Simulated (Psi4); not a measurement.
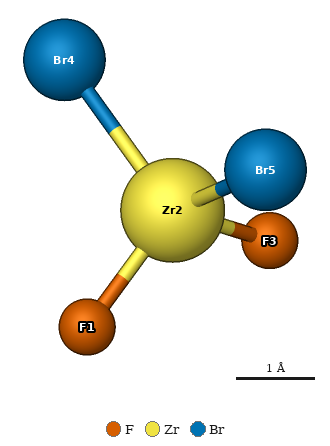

The structure (ball-and-stick view, seen at a tilt; atoms are numbered from 1 in the order of the input). Sticks mark near contacts.

# Single-point calculation, with input and output: ZrBr$_{2}$F$_{2}$

ZrBr$_{2}$F$_{2}$, computed with r2SCAN/def2-TZVPP, RKS, dispersion D4, core potentials def2 (Psi4 1.11).

The geometry comes from this level: own PBE0/def2-TZVP.

## The input (calc.py)
```python
import psi4

psi4.set_memory(3300000000)
psi4.set_num_threads(2)
psi4.set_output_file('br2f2zr.out', False)

mol = psi4.geometry("""
0 1
F      0.152550    -0.641960     1.899970
Zr     0.094670    -0.142770     0.089560
F      1.306490    -1.210300    -0.870860
Br    -2.199720    -0.495860    -0.791930
Br     0.738700     2.245330    -0.129900
units angstrom
symmetry c1
""")

psi4.set_options({
    'reference': 'rks',
    'scf_type': 'df',
    'dft_radial_points': 99,
    'dft_spherical_points': 590,
})

e, wfn = psi4.energy('r2scan-d4/def2-TZVPP', return_wfn=True)
print(f'total energy {e:.8f} hartree = {e * 27.211386:.5f} eV')
for k, v in sorted(psi4.core.scalar_variables().items()):
    print(f'{k:45s} {v:18.10f}')
```

Machine: 2 threads of Intel Xeon @ 2.90GHz (Ice Lake), 64 GiB of memory available, shared host.

Run as:
```bash
python calc.py
```

## Output
```
Psi4 1.11 release

   => Loading Basis Set <=

    Name: DEF2-TZVPP
    Role: ORBITAL
    Keyword: BASIS

    !!!  WARNING: ECP capability is in beta. Please check occupations closely.  !!!

   => R2SCAN-D4(BJ,EEQ)ATM: Empirical Dispersion <=

        a1 =       0.515592
        a2 =       5.773429
       alp =      16.000000
        s6 =       1.000000
        s8 =       0.601875
        s9 =       1.000000
        ga =       3.000000
        gc =       2.000000
        wf =       6.000000

         ---------------------------------------------------------
                                   SCF
                              RKS Reference
                        2 Threads,   3147 MiB Core
         ---------------------------------------------------------

  ==> Geometry <==

    Molecular point group: c1
    Full point group: C1

    Geometry (in Angstrom), charge = 0, multiplicity = 1:

       Center              X                  Y                   Z               Mass
    ------------   -----------------  -----------------  -----------------  -----------------
         F            0.429273824352    -0.957072206539     2.057967716187    18.998403162730
         ZR           0.371393824352    -0.457882206539     0.247557716187    89.904697700000
         F            1.583213824352    -1.525412206539    -0.712862283813    18.998403162730
         BR          -1.922996175648    -0.810972206539    -0.633932283813    78.918337600000
         BR           1.015423824352     1.930217793461     0.028097716187    78.918337600000

  Running in c1 symmetry.

  Rotational constants: A =      0.05017  B =      0.02268  C =      0.01869 [cm^-1]
  Rotational constants: A =   1503.99798  B =    680.05399  C =    560.36508 [MHz]
  Nuclear repulsion =  599.367279193150807

  Charge       = 0
  Multiplicity = 1
  Electrons    = 100
  Nalpha       = 50
  Nbeta        = 50

  ==> Algorithm <==

  SCF Algorithm Type is DF.
  DIIS enabled.
  MOM disabled.
  Fractional occupation disabled.
  Guess Type is SAD.
  Energy threshold   = 1.00e-06
  Density threshold  = 1.00e-06
  Integral threshold = 1.00e-12

  ==> Primary Basis <==

  Basis Set: DEF2-TZVPP
    Blend: DEF2-TZVPP
    Number of shells: 70
    Number of basis functions: 214
    Number of Cartesian functions: 253
    Spherical Harmonics?: true
    Max angular momentum: 4

  Core potential: DEF2-TZVPP
    Number of shells: 4
    Number of ECP primitives: 14
    Number of ECP core electrons: 28
    Max angular momentum: 3

  ==> DFT Potential <==

   => LibXC <=

    Version 7.1.2

   => Composite Functional: R2SCAN-D4BJEEQATM <=

    r2SCAN Meta-GGA XC Functional  (0.1021/acs.jpclett.0c02405)

    Deriv               =              1
    GGA                 =           TRUE
    Meta                =           TRUE

    Exchange Hybrid     =          FALSE
    MP2 Hybrid          =          FALSE

   => Exchange Functionals <=

    1.0000   XC_MGGA_X_R2SCAN

   => Correlation Functionals <=

    1.0000   XC_MGGA_C_R2SCAN

   => LibXC Density Thresholds  <==

    XC_MGGA_C_R2SCAN:  1.00E-15
    XC_MGGA_X_R2SCAN:  1.00E-11

   => Molecular Quadrature <=

    Radial Scheme          =       TREUTLER
    Pruning Scheme         =           NONE
    Nuclear Scheme         =       TREUTLER

    Blocking Scheme        =         OCTREE
    BS radius alpha        =              1
    Pruning alpha          =              1
    Radial Points          =             99
    Spherical Points       =            590
    Total Points           =         280691
    Total Blocks           =           2188
    Max Points             =            256
    Max Functions          =            183
    Weights Tolerance      =       1.00E-15

   => Loading Basis Set <=

    Name: (DEF2-TZVPP AUX)
    Role: JKFIT
    Keyword: DF_BASIS_SCF

  ==> Integral Setup <==

  DFHelper Memory: AOs need 0.311 GiB; user supplied 0.311 GiB.
  SCF_SUBTYPE=INCORE selected. In-core MEM_DF algorithm will be used.
  Using in-core AOs.

  ==> MemDFJK: Density-Fitted J/K Matrices <==

    J tasked:                   Yes
    K tasked:                    No
    wK tasked:                   No
    Memory [MiB]:               318
    Algorithm:                 Core
    Schwarz Cutoff:           1E-12
    Mask sparsity (%):       9.6515
    Fitting Condition:        1E-10

   => Auxiliary Basis Set <=

  Basis Set: (DEF2-TZVPP AUX)
    Blend: DEF2-UNIVERSAL-JKFIT
    Number of shells: 219
    Number of basis functions: 941
    Number of Cartesian functions: 1312
    Spherical Harmonics?: true
    Max angular momentum: 6

  Cached 50.0% of DFT collocation blocks in 1.316 [GiB].

  Minimum eigenvalue in the overlap matrix is 1.7925650655E-03.
  Reciprocal condition number of the overlap matrix is 3.9408152086E-04.
    Using symmetric orthogonalization.

  ==> Pre-Iterations <==

  SCF Guess: Superposition of Atomic Densities via on-the-fly atomic UHF (no occupation information).

   -------------------------
    Irrep   Nso     Nmo
   -------------------------
     A        214     214
   -------------------------
    Total     214     214
   -------------------------

  ==> Iterations <==

                           Total Energy        Delta E     RMS |[F,P]|

   @DF-RKS iter SAD: -5392.06685779681447   -5.39207e+03   0.00000e+00
   @DF-RKS iter   1: -5394.46564140583723   -2.39878e+00   1.11815e-02 ADIIS/DIIS
   @DF-RKS iter   2: -5390.79705888387798    3.66858e+00   1.86317e-02 ADIIS/DIIS
   @DF-RKS iter   3: -5394.89451336772890   -4.09745e+00   4.83848e-03 ADIIS/DIIS
   @DF-RKS iter   4: -5395.34990469358854   -4.55391e-01   1.78354e-03 ADIIS/DIIS
   @DF-RKS iter   5: -5395.38694846214548   -3.70438e-02   8.65934e-04 ADIIS/DIIS
   @DF-RKS iter   6: -5395.40485596874169   -1.79075e-02   2.39108e-04 ADIIS/DIIS
   @DF-RKS iter   7: -5395.40592375018332   -1.06778e-03   4.67847e-05 DIIS
   @DF-RKS iter   8: -5395.40597292452730   -4.91743e-05   1.26590e-05 DIIS
   @DF-RKS iter   9: -5395.40597608373355   -3.15921e-06   2.92346e-06 DIIS
   @DF-RKS iter  10: -5395.40597623114900   -1.47415e-07   1.68789e-06 DIIS
   @DF-RKS iter  11: -5395.40597627708848   -4.59395e-08   5.01869e-07 DIIS
  Energy and wave function converged.

  ==> Post-Iterations <==

   Electrons on quadrature grid:
      Ntotal   =  100.0000093703 ; deviation = 9.370e-06

    Orbital Energies [Eh]
    ---------------------

    Doubly Occupied:

       1A   -482.235862     2A   -482.235855     3A    -62.311294
       4A    -62.311287     5A    -56.090914     6A    -56.090908
       7A    -56.090390     8A    -56.090384     9A    -56.090319
      10A    -56.090313    11A    -24.502737    12A    -24.502721
      13A     -8.644808    14A     -8.644802    15A     -6.444589
      16A     -6.444584    17A     -6.442569    18A     -6.442565
      19A     -6.442327    20A     -6.442322    21A     -2.544129
      22A     -2.544120    23A     -2.543369    24A     -2.543365
      25A     -2.543183    26A     -2.543178    27A     -2.541550
      28A     -2.541545    29A     -2.541535    30A     -2.541531
      31A     -2.153778    32A     -1.333024    33A     -1.317343
      34A     -1.297830    35A     -1.118493    36A     -1.102631
      37A     -0.743441    38A     -0.739366    39A     -0.441195
      40A     -0.440546    41A     -0.422084    42A     -0.419804
      43A     -0.416122    44A     -0.400979    45A     -0.351055
      46A     -0.339679    47A     -0.319250    48A     -0.307445
      49A     -0.307372    50A     -0.298432

    Virtual:

      51A     -0.110536    52A     -0.105013    53A     -0.083623
      54A     -0.061811    55A     -0.052717    56A     -0.024016
      57A      0.035654    58A      0.037631    59A      0.039315
      60A      0.107839    61A      0.137917    62A      0.138307
      63A      0.143527    64A      0.159996    65A      0.161701
      66A      0.166082    67A      0.171501    68A      0.183189
      69A      0.235643    70A      0.248182    71A      0.256990
      72A      0.271005    73A      0.285310    74A      0.287048
      75A      0.289964    76A      0.300570    77A      0.314573
      78A      0.315418    79A      0.357928    80A      0.387173
      81A      0.399217    82A      0.404113    83A      0.423471
      84A      0.436996    85A      0.510978    86A      0.527817
      87A      0.575284    88A      0.619721    89A      0.629613
      90A      0.640344    91A      0.643207    92A      0.678078
      93A      0.692989    94A      0.708252    95A      0.751466
      96A      0.760744    97A      0.768993    98A      0.810664
      99A      0.823482   100A      0.845256   101A      0.846730
     102A      0.872495   103A      0.905578   104A      0.920715
     105A      0.950738   106A      0.992798   107A      1.080073
     108A      1.089253   109A      1.095798   110A      1.106787
     111A      1.117356   112A      1.127822   113A      1.161225
     114A      1.172554   115A      1.191045   116A      1.226963
     117A      1.238124   118A      1.360886   119A      1.363588
     120A      1.369873   121A      1.373168   122A      1.421095
     123A      1.422033   124A      1.428670   125A      1.461466
     126A      1.469919   127A      1.493390   128A      1.504709
     129A      1.516143   130A      1.521939   131A      1.523351
     132A      1.529077   133A      1.532144   134A      1.599730
     135A      1.607398   136A      1.616497   137A      1.617300
     138A      1.626844   139A      1.654431   140A      1.665082
     141A      1.665442   142A      1.674011   143A      1.676235
     144A      1.698007   145A      1.701919   146A      1.715535
     147A      1.762425   148A      1.784218   149A      1.810607
     150A      1.939675   151A      2.007907   152A      2.028892
     153A      2.068944   154A      2.089321   155A      2.120379
     156A      2.193374   157A      2.203922   158A      2.223266
     159A      2.305898   160A      2.423370   161A      2.467788
     162A      2.577477   163A      2.586338   164A      2.628868
     165A      2.673797   166A      2.708423   167A      3.359606
     168A      3.361038   169A      3.402063   170A      3.405356
     171A      3.722966   172A      3.832932   173A      4.057669
     174A      4.064881   175A      4.067477   176A      4.073743
     177A      4.099175   178A      4.128149   179A      4.179499
     180A      4.184904   181A      4.228991   182A      4.243860
     183A      4.323755   184A      4.361905   185A      6.937570
     186A      6.938430   187A      6.939116   188A      6.940755
     189A      6.945334   190A      6.950239   191A      6.954842
     192A      6.955776   193A      6.964778   194A      6.972797
     195A      6.981803   196A      6.982201   197A      6.984615
     198A      7.015457   199A      7.469859   200A      7.522523
     201A      8.366376   202A      8.381384   203A      8.400083
     204A      8.420346   205A      8.622492   206A      8.690836
     207A      8.699716   208A      8.770873   209A      8.779664
     210A      8.792400   211A     20.335821   212A     56.928970
     213A     57.006922   214A     72.532471

    Final Occupation by Irrep:
              A
    DOCC [    50 ]
    NA   [    50 ]
    NB   [    50 ]

  @DF-RKS Final Energy: -5395.40597627708848

   => Energetics <=

    Nuclear Repulsion Energy =            599.3672791931508073
    One-Electron Energy =               -8719.1210285040651797
    Two-Electron Energy =                2933.9038695902959262
    DFT Exchange-Correlation Energy =    -209.5547767189997899
    Empirical Dispersion Energy =          -0.0013198374707144
    VV10 Nonlocal Energy =                  0.0000000000000000
    Total Energy =                      -5395.4059762770884845

Computation Completed

Properties will be evaluated at   0.000000,   0.000000,   0.000000 [a0]

Properties computed using the SCF density matrix

 Multipole Moments:

 ------------------------------------------------------------------------------------
     Multipole            Electronic (a.u.)      Nuclear  (a.u.)        Total (a.u.)
 ------------------------------------------------------------------------------------

 L = 1.  Multiply by 2.5417464519 to convert [e a0] to [Debye]
 Dipole X            :         17.3908614          -17.3777657            0.0130957
 Dipole Y            :        -21.4386926           21.4231624           -0.0155301
 Dipole Z            :         11.5867223          -11.5794261            0.0072962
 Magnitude           :                                                    0.0215851

 ------------------------------------------------------------------------------------

	total time  =         29 seconds =       0.48 minutes
```

## Standard output
```
total energy -5395.40597628 hartree = -146816.47465 eV
CURRENT ENERGY                                  -5395.4059762771
CURRENT REFERENCE ENERGY                        -5395.4059762771
DD SOLVATION ENERGY                                 0.0000000000
DFT FUNCTIONAL TOTAL ENERGY                     -5395.4046564396
DFT TOTAL ENERGY                                -5395.4059762771
DFT VV10 ENERGY                                     0.0000000000
DFT XC ENERGY                                    -209.5547767190
DISPERSION CORRECTION ENERGY                       -0.0013198375
GRID ELECTRONS ALPHA                               50.0000046851
GRID ELECTRONS BETA                                50.0000046851
GRID ELECTRONS TOTAL                              100.0000093703
NUCLEAR REPULSION ENERGY                          599.3672791932
ONE-ELECTRON ENERGY                             -8719.1210285041
PCM POLARIZATION ENERGY                             0.0000000000
PE ENERGY                                           0.0000000000
R2SCAN-D4(BJ,EEQ)ATM DISPERSION CORRECTION ENERGY      -0.0013198375
SCF ITERATION ENERGY                            -5395.4059762771
SCF ITERATIONS                                     11.0000000000
SCF TOTAL ENERGY                                -5395.4059762771
TWO-ELECTRON ENERGY                              2933.9038695903
XC GRID RADIAL POINTS                              99.0000000000
XC GRID SPHERICAL POINTS                          590.0000000000
XC GRID TOTAL POINTS                           280691.0000000000
```

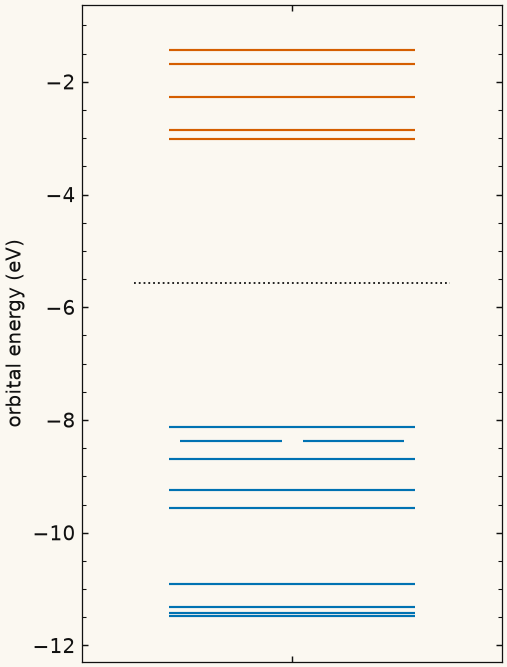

Orbital energies near the frontier; the dotted line parts filled from empty levels, and levels within 0.02 eV of each other stand side by side. Highest filled −8.12 eV, lowest empty −3.01 eV, 5.11 eV apart.

## Results in brief

```csv
quantity,value
outcome,converged
total energy,−5395.405976 hartree
dispersion energy,−0.001320 hartree
basis functions,214
HOMO,−8.12 eV
LUMO,−3.01 eV
dipole moment,0.05 D
wall time,31 s (CPU time 1.8 min)
peak memory,2 GiB
```
